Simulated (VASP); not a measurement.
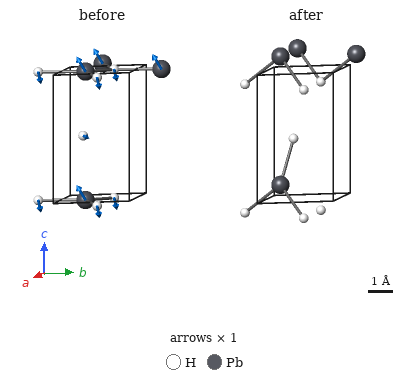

The structure of a crystal of H2Pb (a generated structure, set up in P1) before (left) and after (right) a relaxation, at one scale. The blue arrows give the displacements, at their true length.

A ball-and-stick model of the cell of the calculation, seen slightly off an axis.

The run lets the atoms move in a fixed cell, from a rattled start.

Method: Kohn-Sham DFT of a periodic cell, r2SCAN, VASP PAW PBE potentials, recommended in VASP.

Input
```python
from ase.calculators.vasp import Vasp
from ase.io import read
from ase.optimize import BFGS

atoms = read('POSCAR')
calc = Vasp(
    directory='calc',
    xc='r2scan',
    pp='PBE',
    setups='recommended',
    prec='Accurate',
    encut=520,
    ediff=1e-06,
    ismear=0,
    sigma=0.05,
    lreal=False,
    lasph=True,
    nelm=100,
    algo='Normal',
    isif=2,
    lwave=True,
    lcharg=False,
    lmixtau=True,
    kpts=[9, 9, 5],
    gamma=True,
)
atoms.calc = calc
opt = BFGS(atoms, trajectory='relax.traj')
converged = opt.run(fmax=0.01, steps=40)
print('converged:', converged)

print('energy (eV):', atoms.get_potential_energy())
print('free energy (eV):', atoms.get_potential_energy(force_consistent=True))
print('forces (eV/A):')
print(atoms.get_forces())
print('stress (eV/A^3, Voigt):', atoms.get_stress())
print('Fermi level (eV):', calc.get_fermi_level())
print('cell (A, degrees):', atoms.cell.cellpar())
print('volume (A^3):', atoms.get_volume())
print('scaled positions:')
print(atoms.get_scaled_positions())
```

Launched with:
```bash
python run.py
```

Describe what moved and what it gained.

Answer. The run was cut off at its time limit before the relaxation converged, so the last structure is only a point on the way. The Pb atom moves most: 0.82 Å along [1 −3 3]. By element the largest moves are Pb 0.82 Å, H 0.61 Å. The cell doesn't change. Some distances before and after: H–Pb 1.925 → 2.908 Å, H–Pb 2.784 → 2.073 Å, H–Pb 1.934 → 2.166 Å, H–Pb 2.084 → 2.193 Å. New bonds form: H–Pb (2.78 → 2.07 Å). Bonds break: H–Pb (1.92 → 2.91 Å). Bond angles that change, for instance: H–Pb–H 117.0° → 103.6°, Pb–H–Pb 117.0° → 103.6°. The space group stays P1 (No. 1). After 14 geometry steps the energy has fallen by 183 meV per atom. The largest force component goes from 0.47 to 0.55 eV/Å.

Time and hardware: the VASP run behind this (3 atoms in its input, one SCF iteration) was stopped at its time limit after 50 min of wall time on one MPI rank of Intel Xeon 6975P-C (Granite Rapids). The host was shared, so the time is rough.
